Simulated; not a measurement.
## Run report: Cs, geometry relaxation (part 1 of 2)

System: Cs (slab, 3 atoms in the cell).
Method: DFT, PBE, all-electron LAPW, no spin polarisation.

Figures and captions count atoms from 1; the log counts them from 0 in places.

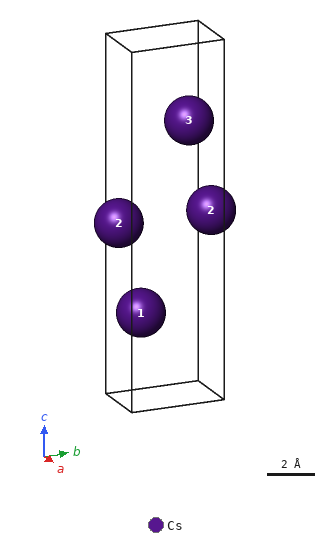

Fig. 1: The starting structure (spheres-only view of the cell of the calculation, with the vacuum cut short, seen slightly off an axis; atoms are numbered from 1 in the order of the input). An atom can appear more than once, as a periodic image.

Input:
```yaml
crystal:
  lattice:
    - [5.3854783536, 0.0, 0.0]
    - [-2.6927391768, 4.6639610658, 0.0]
    - [0.0, 0.0, 28.7944]
  atoms:
    - { symbol: Cs, position: [0.1666666667, 0.3333333333, 0.3472888944] }
    - { symbol: Cs, position: [0.5, 1.0, 0.4999999995] }
    - { symbol: Cs, position: [0.8333333333, 0.6666666667, 0.6527111056] }
kpoints:
  mp_grid: { grid: [7, 7, 1] }
scf:
  occupations: { method: fermi_dirac, width: 0.1 }
hamiltonian:
  xc: pbe
  pseudopotentials: { kind: all_electron, lapw: { basis_error: 0.001 } }
output:
  forces: true
  stress: true
  eigenvalues: true
relax:
  f_tol: 0.01
  max_steps: 12
efield:
  axis: 3
  amplitude: 0
  dipole_correction: true
```

Hardware: 1 thread of Intel Xeon (Sapphire Rapids), 32 GiB of memory available, shared host.

Run as:
```bash
dft run input.yaml --threads 1 --pin off --max-ram 3584MiB --backend cpu --events-out ev --progress --plain --runs-dir out
```

The program's output:
```
The last accepted step is kept in [file] (removed where the run ends without a failure and the disk answers)
LAPW: plane waves up to 3.501 Å⁻¹, error target 1.0e-3 eV per atom; small_component_spin mean_spin; Cs in spheres of 2.612 Å, 19 of its electrons in bands, Dirac shells [] (how accurate: hamiltonian.pseudopotentials.lapw.basis_error, Limitations)
Engine: dft, x86_64-unknown-linux-gnu
Pseudopotentials: kind: all_electron
Pseudopotential: Cs, LAPW, valence charge 19, lapw/all_electron/scalar/gaussian/Cs, Koelling and Harmon's equation, gaussian nucleus
Functional definition: PBE
  parameter kappa = 0.804
  parameter beta = 0.06672455060314922
  exchange = pbe_x(kappa = kappa, mu = beta*pi^2/3)
  correlation = pbe_c(beta = beta)
Crystal: 3 atoms, lattice volume = 723.248 Å³
Basis set: ecut = 46.71136806587395 eV, 471 PW (Γ), exchange–correlation at level 2
Bands: 35, of which v1, the nominal top of the filled ones, is band 29 counted from 1 (28 counted from 0)
Symmetry: 6 space group operations
k-points: 8 of 49 (time reversal used)
Non-local potential: Cs, projectors of the file, none
Initial density: superposition of atomic densities (neutral atoms: chi_scale 0, normalization atom)
Initial wavefunctions: plane waves of lowest kinetic energy (no species holds an atomic orbital)
Functional: x = pbe(κ = 0.804, μ = 0.2195149727645171), c = pbe(β = 0.06672455060314922)
iter 1 solved again at ethr=1.54e-3 eV; its pass at ethr=1.00e-1 eV (dr2=8.79e-1 eV) is discarded
SCF iter   1: F=—  HF=-635656.628749 eV  |F-HF|=—  |Δ(HF+E_count)|=         —  Δρ=1.64e-3  dr2=8.79e-1  ethr=1.54e-3  p=0.000 e·Å  D=5.09e-15 V/Å  ΔV_dip=-0.00 eV  dr2_dipole=5.40e-17  V_vac-E_F(+/−)=3.01/3.01 eV  ⟨swp⟩=2.6  Hψ=1721  notcnv=0
efield: sawtooth ramp at fractional position 0.9500 (placed from the atoms, in the widest stretch of the axis that holds none; the zero of the levels goes with the place), width 0.1000; the density the first Hamiltonian is built on has a dipole p = 0.000 e·Å; the dipole correction subtracts the counter field D = 7.41e-14 V/Å, which shifts the + side's vacuum level by -0.00 eV against the − side's; the planar-averaged density in the ramp window peaks in size at 4.0e-6 e/Å³
preconditioner: auto → LDOS  [metal: Δε(μ)=0.095 eV  Ē_g=1.673 eV  σ=0.100 eV  W_gap=0.22  n_scr=82 (ndim 8)  ℏωp=2.4 eV  f_vac=0.524  D(μ)=3.61/eV (n_scr^D=8)  β→1.0]
SCF iter   2: F=—  HF=-635656.543411 eV  |F-HF|=—  |Δ(HF+E_count)|=   8.53e-2  Δρ=1.41e-3  dr2=2.69e-1  ethr=1.54e-3  p=0.000 e·Å  D=3.89e-12 V/Å  ΔV_dip=-0.00 eV  dr2_dipole=7.68e-18  V_vac-E_F(+/−)=2.03/2.03 eV  ⟨swp⟩=3.5  Hψ=901  notcnv=0
SCF iter   3: F=—  HF=-635656.521895 eV  |F-HF|=—  |Δ(HF+E_count)|=   2.15e-2  Δρ=3.93e-4  dr2=4.30e-2  ethr=4.72e-4  p=0.000 e·Å  D=6.57e-11 V/Å  ΔV_dip=-0.00 eV  dr2_dipole=9.53e-14  V_vac-E_F(+/−)=2.33/2.33 eV  ⟨swp⟩=3.1  Hψ=968  notcnv=0
iter 4 solved again at ethr=2.68e-6 eV; its pass at ethr=7.54e-5 eV (dr2=1.53e-3 eV) is discarded
SCF iter   4: F=—  HF=-635656.515619 eV  |F-HF|=—  |Δ(HF+E_count)|=         —  Δρ=1.38e-4  dr2=1.53e-3  ethr=2.68e-6  p=-0.000 e·Å  D=-3.24e-8 V/Å  ΔV_dip=0.00 eV  dr2_dipole=2.35e-14  V_vac-E_F(+/−)=2.19/2.19 eV  ⟨swp⟩=3.1  Hψ=1521  notcnv=0
the basis was enlarged: its passes take 828.7 KiB over the memory plan, 1 of 1 planned eigensolver slots
SCF iter   5: F=—  HF=-635656.516021 eV  |F-HF|=—  |Δ(HF+E_count)|=   4.02e-4  Δρ=4.96e-5  dr2=1.56e-4  ethr=2.68e-6  p=0.000 e·Å  D=7.73e-8 V/Å  ΔV_dip=-0.00 eV  dr2_dipole=1.05e-16  V_vac-E_F(+/−)=2.13/2.13 eV  ⟨swp⟩=4.1  Hψ=967  notcnv=0
SCF iter   6: F=—  HF=-635656.516102 eV  |F-HF|=—  |Δ(HF+E_count)|=   8.14e-5  Δρ=1.87e-5  dr2=2.53e-5  ethr=2.73e-7  p=0.000 e·Å  D=6.44e-8 V/Å  ΔV_dip=-0.00 eV  dr2_dipole=9.38e-14  V_vac-E_F(+/−)=2.12/2.12 eV  ⟨swp⟩=4.1  Hψ=972  notcnv=0
SCF iter   7: F=—  HF=-635656.516109 eV  |F-HF|=—  |Δ(HF+E_count)|=   6.87e-6  Δρ=7.69e-6  dr2=8.88e-6  ethr=4.44e-8  p=0.000 e·Å  D=3.79e-8 V/Å  ΔV_dip=-0.00 eV  dr2_dipole=1.60e-13  V_vac-E_F(+/−)=2.11/2.11 eV  ⟨swp⟩=4.1  Hψ=974  notcnv=0
SCF iter   8: F=-635656.516110 eV  HF=-635656.516110 eV  |F-HF|=1.64e-7  |Δ(HF+E_count)|=   1.02e-6  Δρ=2.89e-6  dr2=3.80e-7  ethr=1.56e-8  p=0.000 e·Å  D=7.99e-9 V/Å  ΔV_dip=-0.00 eV  dr2_dipole=3.30e-13  V_vac-E_F(+/−)=2.10/2.10 eV  ⟨swp⟩=4.0  Hψ=984  notcnv=0
SCF 1 converged in 8 iterations: F = -635656.516110 eV  dr2 = 3.80e-7
relax step   1: F+E_penalty+E_count = -635656.51611026 eV  Δ(F+E_penalty+E_count) = +0.000e0 eV  max|allowed force component| = 1.617e-2 eV/Å  Δτ_max = 0.0000 Å  (8 SCF iters, dr2 threshold 2.50e-6 eV, accepted)
Initial density: handed on by an earlier stage of this run
Initial wavefunctions: those handed on with the density
iter 1 solved again at ethr=3.81e-8 eV; its pass at ethr=1.00e-1 eV (dr2=2.17e-5 eV) is discarded
SCF iter   1: F=—  HF=-635656.516382 eV  |F-HF|=—  |Δ(HF+E_count)|=         —  Δρ=1.10e-5  dr2=2.98e-5  ethr=3.81e-8  p=-0.000 e·Å  D=-7.20e-12 V/Å  ΔV_dip=0.00 eV  dr2_dipole=1.07e-12  V_vac-E_F(+/−)=2.10/2.10 eV  ⟨swp⟩=5.9  Hψ=1463  notcnv=0
efield: sawtooth ramp at fractional position 0.9500 (handed on by an earlier solve), width 0.1000; the density the first Hamiltonian is built on has a dipole p = 0.000 e·Å; the dipole correction subtracts the counter field D = 3.10e-11 V/Å, which shifts the + side's vacuum level by -0.00 eV against the − side's; the planar-averaged density in the ramp window peaks in size at 1.8e-6 e/Å³
preconditioner: auto → LDOS  [metal: Δε(μ)=0.068 eV  Ē_g=1.593 eV  σ=0.100 eV  W_gap=0.17  n_scr=82 (ndim 8)  ℏωp=2.4 eV  f_vac=0.538  D(μ)=3.62/eV (n_scr^D=8)  β→1.0]
iter 2 solved again at ethr=3.06e-9 eV; its pass at ethr=3.81e-8 eV (dr2=1.74e-6 eV) is discarded
SCF iter   2: F=—  HF=-635656.516380 eV  |F-HF|=—  |Δ(HF+E_count)|=   2.00e-6  Δρ=6.35e-6  dr2=1.75e-6  ethr=3.06e-9  p=-0.000 e·Å  D=-6.28e-9 V/Å  ΔV_dip=0.00 eV  dr2_dipole=9.24e-14  V_vac-E_F(+/−)=2.10/2.10 eV  ⟨swp⟩=2.1  Hψ=1534  notcnv=0
SCF iter   3: F=—  HF=-635656.516381 eV  |F-HF|=—  |Δ(HF+E_count)|=   8.54e-7  Δρ=2.91e-6  dr2=1.87e-6  ethr=3.06e-9  p=0.000 e·Å  D=1.46e-8 V/Å  ΔV_dip=-0.00 eV  dr2_dipole=4.55e-14  V_vac-E_F(+/−)=2.10/2.10 eV  ⟨swp⟩=3.9  Hψ=967  notcnv=0
SCF iter   4: F=—  HF=-635656.516381 eV  |F-HF|=—  |Δ(HF+E_count)|=   2.82e-7  Δρ=1.26e-6  dr2=2.96e-7  ethr=3.06e-9  p=0.000 e·Å  D=3.24e-10 V/Å  ΔV_dip=-0.00 eV  dr2_dipole=2.21e-14  V_vac-E_F(+/−)=2.10/2.10 eV  ⟨swp⟩=2.1  Hψ=923  notcnv=0
SCF iter   5: F=-635656.516381 eV  HF=-635656.516381 eV  |F-HF|=8.73e-9  |Δ(HF+E_count)|=   8.73e-9  Δρ=3.75e-7  dr2=1.62e-8  ethr=5.18e-10  p=0.000 e·Å  D=3.69e-9 V/Å  ΔV_dip=-0.00 eV  dr2_dipole=3.27e-15  V_vac-E_F(+/−)=2.10/2.10 eV  ⟨swp⟩=3.0  Hψ=939  notcnv=0
SCF 2 converged in 5 iterations: F = -635656.516381 eV  dr2 = 1.62e-8
relax step   2: F+E_penalty+E_count = -635656.51638066 eV  Δ(F+E_penalty+E_count) = -2.704e-4 eV  max|allowed force component| = 1.454e-2 eV/Å  Δτ_max = 0.0088 Å  (5 SCF iters, accepted)
SCF iter   1: F=—  HF=-635656.517562 eV  |F-HF|=—  |Δ(HF+E_count)|=         —  Δρ=6.54e-5  dr2=1.08e-3  ethr=2.30e-5  p=-0.000 e·Å  D=-2.83e-8 V/Å  ΔV_dip=0.00 eV  dr2_dipole=3.12e-12  V_vac-E_F(+/−)=2.10/2.10 eV  ⟨swp⟩=4.0  Hψ=1042  notcnv=0
efield: sawtooth ramp at fractional position 0.9500 (handed on by an earlier solve), width 0.1000; the density the first Hamiltonian is built on has a dipole p = -0.000 e·Å; the dipole correction subtracts the counter field D = -2.83e-8 V/Å, which shifts the + side's vacuum level by +0.00 eV against the − side's; the planar-averaged density in the ramp window peaks in size at 2.2e-6 e/Å³
preconditioner: auto → LDOS  [metal: Δε(μ)=0.056 eV  Ē_g=1.589 eV  σ=0.100 eV  W_gap=0.14  n_scr=82 (ndim 8)  ℏωp=2.4 eV  f_vac=0.536  D(μ)=3.63/eV (n_scr^D=8)  β→1.0]
iter 2 solved again at ethr=1.30e-7 eV; its pass at ethr=1.90e-6 eV (dr2=7.40e-5 eV) is discarded
SCF iter   2: F=—  HF=-635656.517497 eV  |F-HF|=—  |Δ(HF+E_count)|=   6.50e-5  Δρ=3.89e-5  dr2=7.41e-5  ethr=1.30e-7  p=0.000 e·Å  D=5.60e-8 V/Å  ΔV_dip=-0.00 eV  dr2_dipole=9.93e-14  V_vac-E_F(+/−)=2.11/2.11 eV  ⟨swp⟩=2.5  Hψ=1541  notcnv=0
SCF iter   3: F=—  HF=-635656.517502 eV  |F-HF|=—  |Δ(HF+E_count)|=   5.13e-6  Δρ=1.55e-5  dr2=5.20e-5  ethr=1.30e-7  p=0.000 e·Å  D=5.24e-8 V/Å  ΔV_dip=-0.00 eV  dr2_dipole=1.15e-13  V_vac-E_F(+/−)=2.11/2.11 eV  ⟨swp⟩=3.8  Hψ=962  notcnv=0
SCF iter   4: F=—  HF=-635656.517498 eV  |F-HF|=—  |Δ(HF+E_count)|=   3.45e-6  Δρ=6.77e-6  dr2=8.20e-6  ethr=9.12e-8  p=0.000 e·Å  D=2.54e-8 V/Å  ΔV_dip=-0.00 eV  dr2_dipole=1.77e-14  V_vac-E_F(+/−)=2.11/2.11 eV  ⟨swp⟩=2.6  Hψ=929  notcnv=0
SCF iter   5: F=—  HF=-635656.517499 eV  |F-HF|=—  |Δ(HF+E_count)|=   3.04e-7  Δρ=2.01e-6  dr2=4.16e-7  ethr=1.44e-8  p=0.000 e·Å  D=2.16e-8 V/Å  ΔV_dip=-0.00 eV  dr2_dipole=3.16e-14  V_vac-E_F(+/−)=2.11/2.11 eV  ⟨swp⟩=3.1  Hψ=949  notcnv=0
SCF iter   6: F=-635656.517499 eV  HF=-635656.517499 eV  |F-HF|=1.63e-9  |Δ(HF+E_count)|=   1.10e-7  Δρ=4.85e-7  dr2=7.44e-9  ethr=7.29e-10  p=0.000 e·Å  D=6.71e-9 V/Å  ΔV_dip=-0.00 eV  dr2_dipole=2.42e-17  V_vac-E_F(+/−)=2.11/2.11 eV  ⟨swp⟩=3.8  Hψ=965  notcnv=0
SCF 3 converged in 6 iterations: F = -635656.517499 eV  dr2 = 7.44e-9
relax step   3: F+E_penalty+E_count = -635656.51749883 eV  Δ(F+E_penalty+E_count) = -1.118e-3 eV  max|allowed force component| = 4.639e-3 eV/Å  Δτ_max = 0.0587 Å  (6 SCF iters, accepted)
```

The run behind this (3 atoms in its input) needed 18 s on one thread of Intel Xeon Platinum 8488C (Sapphire Rapids). The machine was shared, so the time is rough. The program was a development build.
